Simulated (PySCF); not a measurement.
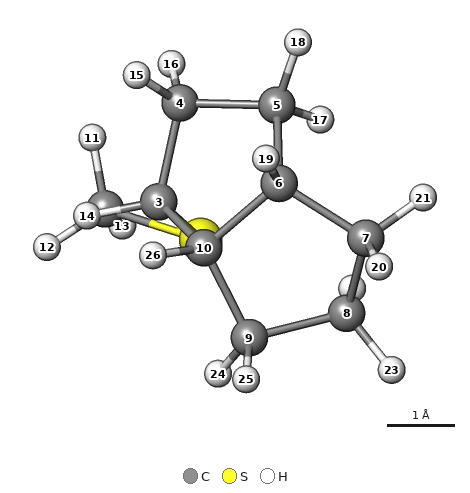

*The input geometry (ball-and-stick view, seen at an oblique angle; atoms are numbered from 1 in the order of the input).*

NMR shielding calculation of C₉H₁₆S

C₉H₁₆S, SMILES CS[C@@H]1CC[C@@H]2CCC[C@@H]21, computed with GIAO PBE0/6-31G* NMR shielding, non-relativistic, gas phase (PySCF 2.14.0).

The geometry comes from this level: GFN2-xTB. Figures and captions count atoms from 1; the log counts them from 0 in places.

### Input
```
{"job": {"xc": "PBE0", "basis": "6-31G*", "kind": "nmr", "pop": false}, "charge": 0, "multiplicity": 1}
C      3.282568     0.298974    -1.074903
S      1.483044     0.482986    -1.196325
C      1.035373     0.000138     0.522154
C      0.885636    -1.514923     0.609483
C     -0.530302    -1.739093     0.091792
C     -1.343388    -0.614550     0.742542
C     -2.438102    -0.028831    -0.155374
C     -1.765298     1.147552    -0.858218
C     -0.883204     1.748730     0.232824
C     -0.330645     0.534994     0.986459
H      3.534982    -0.720456    -0.795928
H      3.674561     1.002851    -0.344965
H      3.683733     0.523174    -2.057751
H      1.847372     0.387708     1.140344
H      0.965608    -1.830980     1.652496
H      1.636696    -2.048128     0.027103
H     -0.535203    -1.619549    -0.992364
H     -0.915486    -2.728070     0.335617
H     -1.762524    -0.969320     1.686935
H     -3.266060     0.334059     0.456348
H     -2.829233    -0.767506    -0.853707
H     -1.140632     0.791079    -1.677294
H     -2.482518     1.864050    -1.255670
H     -0.092235     2.377309    -0.171287
H     -1.491927     2.350570     0.909815
H     -0.243863     0.759845     2.053151
```

The first line tells a small driver script what to run in PySCF; the rest is the geometry in Å.

Hardware: 1 CPU thread, shared host.

Command:
```bash
OMP_NUM_THREADS=1 python <driver script> task.json out
```

### What the program printed
```
coarse grid: 21320 points
cycle   1  E = -750.2342974903  dE =  1.284e+00  |g| = 4.708e-01  |ddm| = 4.537e+00
cycle   2  E = -750.2211327189  dE =  1.316e-02  |g| = 5.441e-01  |ddm| = 1.223e+00
cycle   3  E = -750.2978533742  dE = -7.672e-02  |g| = 5.969e-02  |ddm| = 6.913e-01
cycle   4  E = -750.2985149121  dE = -6.615e-04  |g| = 2.779e-02  |ddm| = 1.025e-01
cycle   5  E = -750.2987000455  dE = -1.851e-04  |g| = 7.829e-03  |ddm| = 3.801e-02
cycle   6  E = -750.2987155863  dE = -1.554e-05  |g| = 1.726e-03  |ddm| = 1.065e-02
cycle   7  E = -750.2987163320  dE = -7.458e-07  |g| = 3.462e-04  |ddm| = 2.344e-03
final grid: 198576 points
cycle   8  E = -750.2016372156  dE = -5.890e-05  |g| = 1.226e-02  |ddm| = 3.994e-02
cycle   9  E = -750.2016144637  dE =  2.275e-05  |g| = 1.555e-02  |ddm| = 3.022e-02
cycle  10  E = -750.2016774646  dE = -6.300e-05  |g| = 1.182e-03  |ddm| = 1.780e-02
cycle  11  E = -750.2016777893  dE = -3.247e-07  |g| = 3.528e-04  |ddm| = 1.761e-03
cycle  12  E = -750.2016778211  dE = -3.177e-08  |g| = 6.020e-05  |ddm| = 4.196e-04
cycle  13  E = -750.2016778219  dE = -8.270e-10  |g| = 2.600e-05  |ddm| = 1.076e-04
```

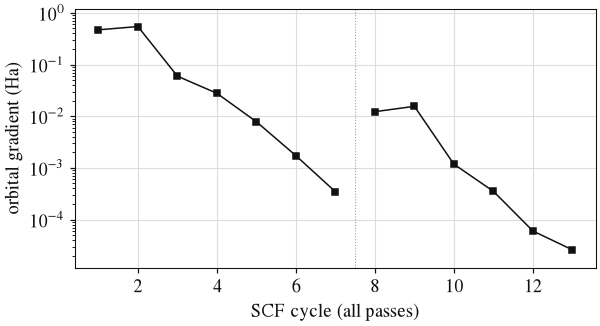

*Convergence of the self-consistent field: orbital gradient against the SCF cycle. The dotted line marks the change from a coarse to the final integration grid.*

The first 7 cycles use a coarse grid, the final grid takes over at cycle 8, and the field converges after 13 cycles in all.

```
converged SCF energy = -750.2016778219

GIAO shielding tensors (ppm)
atom      isotropic    diamagn.    paramagn.     s11        s22        s33       span
  0 C      176.637     252.707     -76.070    158.588    174.341    196.983     38.395
  1 S      574.239    1056.654    -482.415    444.943    497.555    780.218    335.275
  2 C      139.103     244.981    -105.878    120.514    144.691    152.103     31.589
  3 C      159.804     247.462     -87.658    141.952    161.011    176.449     34.498
  4 C      162.377     246.880     -84.503    135.727    168.794    182.610     46.883
  5 C      152.761     241.590     -88.828    121.751    164.955    171.578     49.827
  6 C      163.198     244.667     -81.469    143.687    168.250    177.656     33.969
  7 C      169.060     246.531     -77.471    145.429    177.458    184.293     38.864
  8 C      164.746     244.494     -79.747    147.483    169.970    176.786     29.304
  9 C      150.776     240.896     -90.120    121.036    162.137    169.153     48.117
 10 H       30.345      30.583      -0.237     24.392     29.582     37.062     12.670
 11 H       30.504      30.451       0.053     25.021     28.544     37.947     12.925
 12 H       30.686      29.862       0.824     25.427     27.289     39.342     13.914
 13 H       29.378      32.144      -2.765     24.856     28.958     34.320      9.464
 14 H       30.616      31.248      -0.633     26.204     27.684     37.959     11.755
 15 H       30.545      31.181      -0.636     24.867     29.634     37.135     12.267
 16 H       30.573      30.452       0.121     27.871     29.459     34.389      6.518
 17 H       30.472      30.391       0.081     25.266     28.299     37.853     12.587
 18 H       29.856      30.849      -0.993     25.791     27.184     36.594     10.803
 19 H       30.789      30.143       0.645     25.415     28.174     38.776     13.361
 20 H       30.789      29.315       1.475     26.092     28.706     37.570     11.478
 21 H       30.654      29.737       0.917     26.333     30.869     34.761      8.428
 22 H       30.789      29.940       0.849     25.576     27.649     39.142     13.566
 23 H       29.924      29.540       0.383     24.431     30.359     34.980     10.549
 24 H       30.901      30.543       0.358     25.503     28.136     39.064     13.561
 25 H       29.593      30.898      -1.304     25.495     27.097     36.187     10.692
```

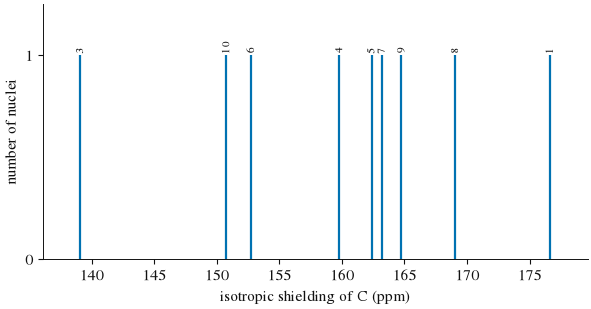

*Isotropic shieldings of the carbon nuclei in this fixed geometry, labelled by atom number; shielding grows to the right, so chemical shift grows to the left.*

The least shielded is C3 (139.1 ppm), the most shielded C1 (176.6 ppm).

### Summary

| quantity | value |
| --- | --- |
| outcome | converged |
| total energy | −750.201678 hartree |
| HOMO | −6.02 eV |
| LUMO | 1.58 eV |
| dipole moment | 1.63 D |
| isotropic shielding, C | 139.1 to 176.6 ppm |
| isotropic shielding, S | 574.2 ppm |
| isotropic shielding, H | 29.4 to 30.9 ppm |
| wall time | 35 s |
| peak memory | 0.9 GiB |

Hardware: one thread of Arm Neoverse V1. The machine was shared with other jobs.
